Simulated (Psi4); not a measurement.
# SiH2ClO: field calculation

SiH2ClO, multiplicity 2, computed with SCS(N)-MP2/def2-TZVP, UHF, in an applied electric field (Psi4 1.11).

The geometry comes from this level: PBE0-D4/def2-TZVP.

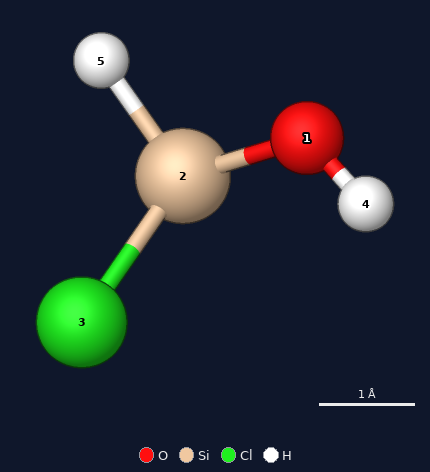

**Figure 1.** The input geometry (ball-and-stick view, seen at a tilt; atoms are numbered from 1 in the order of the input).

The input (clh2osi.dat):
```
memory 1600 mb

molecule mol {
  0 2
  O     -0.806100    -0.432000    -0.746500
  Si    -0.092300     0.479800     0.414000
  Cl     1.606600    -0.440800     1.143600
  H     -1.024100    -1.343200    -0.540000
  H      0.316000     1.736300    -0.271100
  symmetry c1
  no_reorient
  no_com
}

set reference uhf
set scf_type disk_df
set freeze_core true
set perturb_h true
set perturb_with dipole
set perturb_dipole [-0.0, -0.0, -0.002]

result, w = energy("scs(n)-mp2/def2-TZVP", return_wfn=True)
```

Machine: 1 thread of Intel Xeon (Granite Rapids), 16 GiB of memory available, shared host.

Launch command:
```bash
psi4 -n 1 clh2osi.dat clh2osi.out
```

What the program printed:
```
Psi4 1.11 release

   => Loading Basis Set <=

    Name: DEF2-TZVP
    Role: ORBITAL
    Keyword: BASIS

         ---------------------------------------------------------
                                   SCF
                              UHF Reference
                        1 Threads,   1525 MiB Core
         ---------------------------------------------------------

  ==> Geometry <==

    Molecular point group: c1
    Full point group: C1

    Geometry (in Angstrom), charge = 0, multiplicity = 2:

       Center              X                  Y                   Z               Mass
    ------------   -----------------  -----------------  -----------------  -----------------
         O           -0.806100000000    -0.432000000000    -0.746500000000    15.994914619570
         SI          -0.092300000000     0.479800000000     0.414000000000    27.976926534650
         CL           1.606600000000    -0.440800000000     1.143600000000    34.968852682000
         H           -1.024100000000    -1.343200000000    -0.540000000000     1.007825032230
         H            0.316000000000     1.736300000000    -0.271100000000     1.007825032230

  Running in c1 symmetry.

  Rotational constants: A =      0.72661  B =      0.10385  C =      0.09348 [cm^-1]
  Rotational constants: A =  21783.17530  B =   3113.29866  C =   2802.33008 [MHz]
  Nuclear repulsion =  140.939638532917911

  Charge       = 0
  Multiplicity = 2
  Electrons    = 41
  Nalpha       = 21
  Nbeta        = 20

  ==> Algorithm <==

  SCF Algorithm Type is DISK_DF.
  DIIS enabled.
  MOM disabled.
  Fractional occupation disabled.
  Guess Type is SAD.
  Energy threshold   = 1.00e-08
  Density threshold  = 1.00e-08
  Integral threshold = 1.00e-12

  ==> Primary Basis <==

  Basis Set: DEF2-TZVP
    Blend: DEF2-TZVP
    Number of shells: 45
    Number of basis functions: 117
    Number of Cartesian functions: 132
    Spherical Harmonics?: true
    Max angular momentum: 3

   => Loading Basis Set <=

    Name: (DEF2-TZVP AUX)
    Role: JKFIT
    Keyword: DF_BASIS_SCF

  ==> Integral Setup <==

  ==> DiskDFJK: Density-Fitted J/K Matrices <==

    J tasked:                  Yes
    K tasked:                  Yes
    wK tasked:                  No
    Integrals threads:           1
    Memory [MiB]:             1144
    Algorithm:                Core
    Integral Cache:           NONE
    Schwarz Cutoff:          1E-12
    Fitting Condition:       1E-10

   => Auxiliary Basis Set <=

  Basis Set: (DEF2-TZVP AUX)
    Blend: DEF2-UNIVERSAL-JKFIT
    Number of shells: 113
    Number of basis functions: 369
    Number of Cartesian functions: 443
    Spherical Harmonics?: true
    Max angular momentum: 4

  Perturbing V by -0.002000 mu(z).
  Minimum eigenvalue in the overlap matrix is 3.2870863088E-03.
  Reciprocal condition number of the overlap matrix is 6.1599630390E-04.
    Using symmetric orthogonalization.

  ==> Pre-Iterations <==

  SCF Guess: Superposition of Atomic Densities via on-the-fly atomic UHF (no occupation information).

   -------------------------
    Irrep   Nso     Nmo
   -------------------------
     A        117     117
   -------------------------
    Total     117     117
   -------------------------

  ==> Iterations <==

                           Total Energy        Delta E     RMS |[F,P]|

   @DF-UHF iter SAD:  -823.90182264807811   -8.23902e+02   0.00000e+00
   @DF-UHF iter   1:  -824.48145979493461   -5.79637e-01   4.19177e-03 ADIIS/DIIS
   @DF-UHF iter   2:  -824.54423684002450   -6.27770e-02   2.69899e-03 ADIIS/DIIS
   @DF-UHF iter   3:  -824.57775975247660   -3.35229e-02   3.68995e-04 ADIIS/DIIS
   @DF-UHF iter   4:  -824.57947236527150   -1.71261e-03   1.18164e-04 ADIIS/DIIS
   @DF-UHF iter   5:  -824.57974499652937   -2.72631e-04   3.38293e-05 DIIS
   @DF-UHF iter   6:  -824.57977437107616   -2.93745e-05   1.26845e-05 DIIS
   @DF-UHF iter   7:  -824.57977813631953   -3.76524e-06   5.16546e-06 DIIS
   @DF-UHF iter   8:  -824.57977894785472   -8.11535e-07   1.78593e-06 DIIS
   @DF-UHF iter   9:  -824.57977904068900   -9.28343e-08   5.88489e-07 DIIS
   @DF-UHF iter  10:  -824.57977904947256   -8.78356e-09   1.95565e-07 DIIS
   @DF-UHF iter  11:  -824.57977905049506   -1.02250e-09   6.60747e-08 DIIS
   @DF-UHF iter  12:  -824.57977905061603   -1.20963e-10   2.52693e-08 DIIS
   @DF-UHF iter  13:  -824.57977905063592   -1.98952e-11   9.43223e-09 DIIS
  Energy and wave function converged.

  ==> Post-Iterations <==

   @Spin Contamination Metric:   4.824189367E-03
   @S^2 Expected:                7.500000000E-01
   @S^2 Observed:                7.548241894E-01
   @S   Expected:                5.000000000E-01
   @S   Observed:                5.000000000E-01

    Orbital Energies [Eh]
    ---------------------

    Alpha Occupied:

       1A   -104.826756     2A    -68.841724     3A    -20.583445
       4A    -10.556441     5A     -8.024448     6A     -8.021973
       7A     -8.021731     8A     -6.185354     9A     -4.296503
      10A     -4.288997    11A     -4.287903    12A     -1.371317
      13A     -1.099292    14A     -0.774470    15A     -0.649195
      16A     -0.591411    17A     -0.571427    18A     -0.522319
      19A     -0.479686    20A     -0.467561    21A     -0.345580

    Alpha Virtual:

      22A      0.111557    23A      0.135997    24A      0.173553
      25A      0.191872    26A      0.259016    27A      0.289749
      28A      0.300936    29A      0.328264    30A      0.349961
      31A      0.375009    32A      0.395883    33A      0.430143
      34A      0.504551    35A      0.522127    36A      0.530777
      37A      0.573832    38A      0.599677    39A      0.642011
      40A      0.650176    41A      0.669215    42A      0.722030
      43A      0.768508    44A      0.776476    45A      0.813781
      46A      0.824023    47A      0.847659    48A      0.911712
      49A      1.123505    50A      1.153771    51A      1.176945
      52A      1.190750    53A      1.208339    54A      1.229153
      55A      1.277319    56A      1.282444    57A      1.363661
      58A      1.375092    59A      1.416085    60A      1.467685
      61A      1.490560    62A      1.536737    63A      1.643037
      64A      1.680235    65A      1.827044    66A      1.864722
      67A      1.965264    68A      2.075747    69A      2.103897
      70A      2.122443    71A      2.147772    72A      2.173471
      73A      2.203425    74A      2.253396    75A      2.270091
      76A      2.340904    77A      2.409881    78A      2.417272
      79A      2.424364    80A      2.485182    81A      2.514162
      82A      2.534957    83A      2.562682    84A      2.569283
      85A      2.586185    86A      2.639573    87A      2.723461
      88A      2.815328    89A      2.860748    90A      2.994223
      91A      3.055896    92A      3.128468    93A      3.202767
      94A      3.277339    95A      3.758246    96A      4.198189
      97A      5.563424    98A      5.572464    99A      5.611813
     100A      5.652804   101A      5.849251   102A      5.894735
     103A      6.631349   104A      6.671043   105A      6.782709
     106A      6.879308   107A      6.988962   108A      7.058965
     109A      7.089526   110A      7.363836   111A      7.490282
     112A     11.195014   113A     11.501222   114A     11.511212
     115A     11.975967   116A     25.604817   117A     45.002538

    Beta Occupied:

       1A   -104.825505     2A    -68.835362     3A    -20.579270
       4A    -10.555184     5A     -8.021641     6A     -8.021108
       7A     -8.019452     8A     -6.175711     9A     -4.285058
      10A     -4.284260    11A     -4.275685    12A     -1.359615
      13A     -1.089966    14A     -0.760193    15A     -0.624216
      16A     -0.571023    17A     -0.547224    18A     -0.502608
      19A     -0.467633    20A     -0.462674

    Beta Virtual:

      21A      0.050984    22A      0.124093    23A      0.154801
      24A      0.191589    25A      0.208343    26A      0.268653
      27A      0.314321    28A      0.319525    29A      0.338018
      30A      0.380255    31A      0.397761    32A      0.414614
      33A      0.461717    34A      0.515242    35A      0.527054
      36A      0.538483    37A      0.586762    38A      0.608722
      39A      0.652295    40A      0.660024    41A      0.674678
      42A      0.728903    43A      0.776889    44A      0.789222
      45A      0.828603    46A      0.831771    47A      0.853308
      48A      0.917622    49A      1.140345    50A      1.161589
      51A      1.188526    52A      1.214325    53A      1.227906
      54A      1.246694    55A      1.290834    56A      1.307466
      57A      1.371822    58A      1.390809    59A      1.436240
      60A      1.481474    61A      1.523458    62A      1.548090
      63A      1.652274    64A      1.689611    65A      1.833185
      66A      1.871381    67A      1.968410    68A      2.080839
      69A      2.112781    70A      2.125203    71A      2.151205
      72A      2.178830    73A      2.207701    74A      2.257624
      75A      2.276319    76A      2.346679    77A      2.411997
      78A      2.419682    79A      2.427722    80A      2.488585
      81A      2.520152    82A      2.539301    83A      2.566884
      84A      2.570405    85A      2.590228    86A      2.642732
      87A      2.727199    88A      2.820873    89A      2.863727
      90A      3.002395    91A      3.059698    92A      3.135790
      93A      3.208024    94A      3.281156    95A      3.763602
      96A      4.199900    97A      5.566779    98A      5.575901
      99A      5.615995   100A      5.656708   101A      5.851443
     102A      5.897378   103A      6.648401   104A      6.675793
     105A      6.786400   106A      6.885677   107A      6.996125
     108A      7.065858   109A      7.094478   110A      7.369536
     111A      7.492557   112A     11.203787   113A     11.503574
     114A     11.511779   115A     11.980075   116A     25.606503
     117A     45.004844

    Final Occupation by Irrep:
              A
    DOCC [    20 ]
    SOCC [     1 ]
    NA   [    21 ]
    NB   [    20 ]

  @DF-UHF Final Energy:  -824.57977905063592

   => Energetics <=

    Nuclear Repulsion Energy =            140.9396385329179111
    One-Electron Energy =               -1421.9679142784680153
    Two-Electron Energy =                 456.4484966949142972
    Total Energy =                       -824.5797790506359206

  UHF NO Occupations:
  HONO-2 :   19  A 1.9996354
  HONO-1 :   20  A 1.9984065
  HONO-0 :   21  A 1.0000000
  LUNO+0 :   22  A 0.0015935
  LUNO+1 :   23  A 0.0003646
  LUNO+2 :   24  A 0.0003169
  LUNO+3 :   25  A 0.0000515

Computation Completed

Properties will be evaluated at   0.000000,   0.000000,   0.000000 [a0]

Properties computed using the SCF density matrix

 Multipole Moments:

 ------------------------------------------------------------------------------------
     Multipole            Electronic (a.u.)      Nuclear  (a.u.)        Total (a.u.)
 ------------------------------------------------------------------------------------

 L = 1.  Multiply by 2.5417464519 to convert [e a0] to [Debye]
 Dipole X            :        -36.1290215           35.6460929           -0.4829287
 Dipole Y            :          7.0312335           -7.2552255           -0.2239920
 Dipole Z            :        -34.6787547           34.8731949            0.1944402
 Magnitude           :                                                    0.5667447

 ------------------------------------------------------------------------------------

	total time  =          1 seconds =       0.02 minutes
 MINTS: Wrapper to libmints.

   Calculation information:
      Number of threads:                 1
      Number of atoms:                   5
      Number of AO shells:              45
      Number of SO shells:              45
      Number of primitives:             86
      Number of atomic orbitals:       132
      Number of basis functions:       117

      Number of irreps:                  1
      Integral cutoff                 1.00e-12
      Number of functions per irrep: [ 117 ]

 OEINTS: Overlap, kinetic, potential, dipole, and quadrupole integrals
         stored in file 35.

      Computing two-electron integrals...done
      Computed 20882062 non-zero two-electron integrals.
        Stored in file 33.

  Module OCC Options:
  ----------------------------------------------------------------------------
  ACTIVE                        => (empty)
  BASIS_RELATIVISTIC            => (empty)
  BENCH                         => (empty)
  CACHELEVEL                    => (empty)
  CCL_ENERGY                    => (empty)
  CC_MAXITER                    => (empty)
  CC_TYPE                       => (empty)
  CEPA_OS_SCALE                 => (empty)
  CEPA_SOS_SCALE                => (empty)
  CEPA_SS_SCALE                 => (empty)
  CEPA_TYPE                     => (empty)
  CI_TYPE                       => (empty)
  CUBEPROP_BASIS_FUNCTIONS      => (empty)
  CUBEPROP_FILEPATH             => (empty)
  CUBEPROP_ISOCONTOUR_THRESHOLD => (empty)
  CUBEPROP_ORBITALS             => (empty)
  CUBEPROP_TASKS                => (empty)
  CUBIC_BASIS_TOLERANCE         => (empty)
  CUBIC_BLOCK_MAX_POINTS        => (empty)
  CUBIC_GRID_OVERAGE            => (empty)
  CUBIC_GRID_SPACING            => (empty)
  CUTOFF                        => (empty)
  DDX                           => (empty)
  DEBUG                         => (empty)
  DERTYPE                       => (empty)
  DF_BASIS_CC                   => (empty)
  DIE_IF_NOT_CONVERGED          => (empty)
  DIIS_MAX_VECS                 => (empty)
  DIIS_MIN_VECS                 => (empty)
  DKH_ORDER                     => (empty)
  DOCC                          => (empty)
  DO_DIIS                       => (empty)
  DO_LEVEL_SHIFT                => (empty)
  DO_SCS                        => (empty)
  DO_SOS                        => (empty)
  E3_SCALE                      => (empty)
  EA_POLES                      => (empty)
  EKT_EA                        => (empty)
  EKT_IP                        => (empty)
  EP_EA_POLES                   => (empty)
  EP_IP_POLES                   => (empty)
  EP_MAXITER                    => (empty)
  EXTERNAL_POTENTIAL_SYMMETRY   => (empty)
  E_CONVERGENCE                 => 1e-06           !
  FREEZE_CORE                   => TRUE            !
  FREEZE_CORE_POLICY            => (empty)
  FROZEN_DOCC                   => (empty)
  FROZEN_UOCC                   => (empty)
  INTEGRAL_PACKAGE              => (empty)
  IP_POLES                      => (empty)
  LEVEL_SHIFT                   => (empty)
  LITERAL_CFOUR                 => (empty)
  LS_THC_BASIS_TOLERANCE        => (empty)
  LS_THC_DF                     => (empty)
  LS_THC_PRUNING_SCHEME         => (empty)
  LS_THC_RADIAL_POINTS          => (empty)
  LS_THC_SPHERICAL_POINTS       => (empty)
  LS_THC_S_EPSILON              => (empty)
  LS_THC_WEIGHTS_TOLERANCE      => (empty)
  MAT_NUM_COLUMN_PRINT          => (empty)
  MAX_MOGRAD_CONVERGENCE        => (empty)
  MAX_RADIAL_MOMENT             => (empty)
  MBIS_D_CONVERGENCE            => (empty)
  MBIS_MAXITER                  => (empty)
  MBIS_PRUNING_SCHEME           => (empty)
  MBIS_RADIAL_POINTS            => (empty)
  MBIS_SPHERICAL_POINTS         => (empty)
  MOGRAD_DAMPING                => (empty)
  MOLDEN_WITH_VIRTUAL           => (empty)
  MO_MAXITER                    => (empty)
  MO_READ                       => (empty)
  MO_STEP_MAX                   => (empty)
  MO_WRITE                      => (empty)
  MP2_OS_SCALE                  => (empty)
  MP2_SOS_SCALE                 => (empty)
  MP2_SOS_SCALE2                => (empty)
  MP2_SS_SCALE                  => (empty)
  MP2_TYPE                      => (empty)
  MP_TYPE                       => (empty)
  NAT_ORBS                      => (empty)
  NUM_FROZEN_DOCC               => (empty)
  NUM_FROZEN_UOCC               => (empty)
  NUM_GPUS                      => (empty)
  OCC_ORBS_PRINT                => (empty)
  OEPROP                        => (empty)
  OPT_METHOD                    => (empty)
  ORBITAL_OPTIMIZER_PACKAGE     => (empty)
  ORB_OPT                       => FALSE           !
  ORB_RESP_SOLVER               => (empty)
  ORTH_TYPE                     => (empty)
  OS_SCALE                      => (empty)
  PARENT_SYMMETRY               => (empty)
  PCG_BETA_TYPE                 => (empty)
  PCG_CONVERGENCE               => (empty)
  PCG_MAXITER                   => (empty)
  PCM                           => (empty)
  PE                            => (empty)
  PRINT                         => (empty)
  PRINT_NOONS                   => (empty)
  PROPERTIES                    => (empty)
  PROPERTIES_ORIGIN             => (empty)
  PUREAM                        => (empty)
  QC_MODULE                     => (empty)
  RAS1                          => (empty)
  RAS2                          => (empty)
  RAS3                          => (empty)
  RAS4                          => (empty)
  RELATIVISTIC                  => (empty)
  RELAXED                       => (empty)
  REMP_A                        => (empty)
  RESTRICTED_DOCC               => (empty)
  RESTRICTED_UOCC               => (empty)
  RMS_MOGRAD_CONVERGENCE        => (empty)
  R_CONVERGENCE                 => (empty)
  SCF_TYPE                      => DISK_DF         !
  SCREENING                     => (empty)
  SCS_TYPE                      => (empty)
  SOCC                          => (empty)
  SOS_TYPE                      => (empty)
  SPIN_SCALE_TYPE               => SCSN            !
  SS_SCALE                      => (empty)
  SYMMETRIZE                    => (empty)
  TPDM_ABCD_TYPE                => (empty)
  WFN                           => (empty)
  WFN_TYPE                      => OMP2            !
  WRITER_FILE_LABEL             => (empty)
  ZORA_BASIS_TOLERANCE          => (empty)
  ZORA_NR_DEBUG                 => (empty)
  ZORA_PRUNING_SCHEME           => (empty)
  ZORA_RADIAL_POINTS            => (empty)
  ZORA_SPHERICAL_POINTS         => (empty)

 ==============================================================================
 ==============================================================================
 ==============================================================================

                             MP2

 ==============================================================================
 ==============================================================================
 ==============================================================================

	MO spaces per irreps...

	IRREP   FC   AOCC  BOCC  AVIR    BVIR  FV
	==========================================
	   A    11    10     9    96     97     0
	==========================================

	Computing MP2 energy using SCF MOs (Canonical MP2)...
	==============================================================================
	Nuclear Repulsion Energy (a.u.)    :   140.93963853291791
	SCF Energy (a.u.)                  :  -824.57977905063592
	REF Energy (a.u.)                  :  -824.57977905063592
	Alpha-Alpha Contribution (a.u.)    :    -0.06684296764192
	Alpha-Beta Contribution (a.u.)     :    -0.38837239785854
	Beta-Beta Contribution (a.u.)      :    -0.06233450920899
	Scaled_SS Correlation Energy (a.u.):    -0.04305915895030
	Scaled_OS Correlation Energy (a.u.):    -0.46604687743025
	SCS-MP2 Total Energy (a.u.)        :  -825.08888508701648
	SOS-MP2 Total Energy (a.u.)        :  -825.04582592806617
	SCSN-MP2 Total Energy (a.u.)       :  -824.80713140989349
	SCS-MP2-VDW Total Energy (a.u.)    :  -825.14148445832029
	SOS-PI-MP2 Total Energy (a.u.)     :  -825.12350040763783
	MP2 Correlation Energy (a.u.)      :    -0.51754987470945
	MP2 Total Energy (a.u.)            :  -825.09732892534532
	==============================================================================

	total time  =          4 seconds =       0.07 minutes

    Psi4 run time: 0:00:06.70
```

Results in brief:

- outcome: converged
- total energy: −824.807131 hartree
- SCF energy: −824.579779 hartree
- MP2 energy: −825.097329 hartree
- correlation energy: −0.227352 hartree
- basis functions: 117
- ⟨S²⟩: 0.755
- wall time: 7.8 s
- peak memory: 0.97 GiB
